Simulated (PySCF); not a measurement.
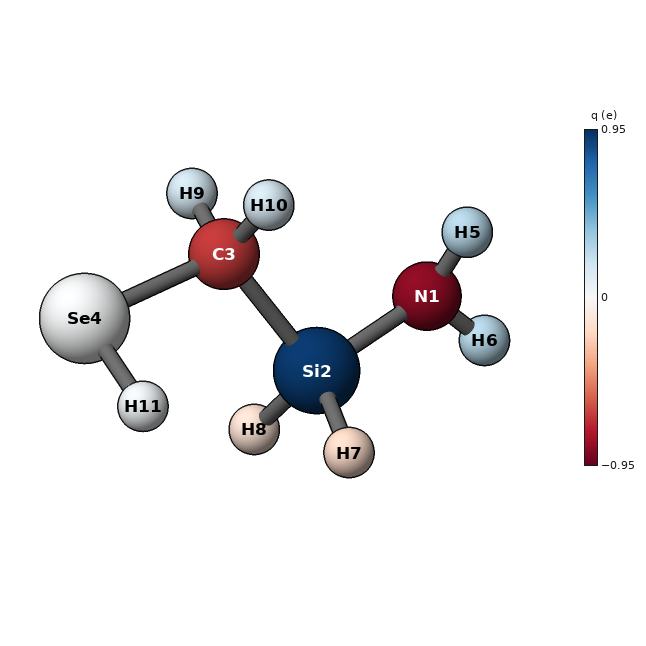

Atoms are coloured by their IAO charges. The geometry was computed by an optimisation with GFN2-xTB. No frequency run is at hand to confirm it as a minimum. Method: PBE0/pcSseg-1, gas phase (PySCF 2.14.0).

List the IAO charges.

```tsv
atom	value (e)
N1	−0.85
Si2	0.91
C3	−0.66
Se4	0.01
H5	0.26
H6	0.26
H7	−0.17
H8	−0.13
H9	0.17
H10	0.16
H11	0.04
```

The geometry is semi-empirical. Around Se, Si such bond lengths and angles can be off by a tenth of an ångström or more and by several degrees, and values that hang on the shape move with them.

The PBE0/pcSseg-1 NMR shielding run behind this (11 atoms in its input) took 24 s of wall time on one thread of Arm Neoverse N1, with a peak memory of 0.69 GiB. The host was shared, so the time is rough.
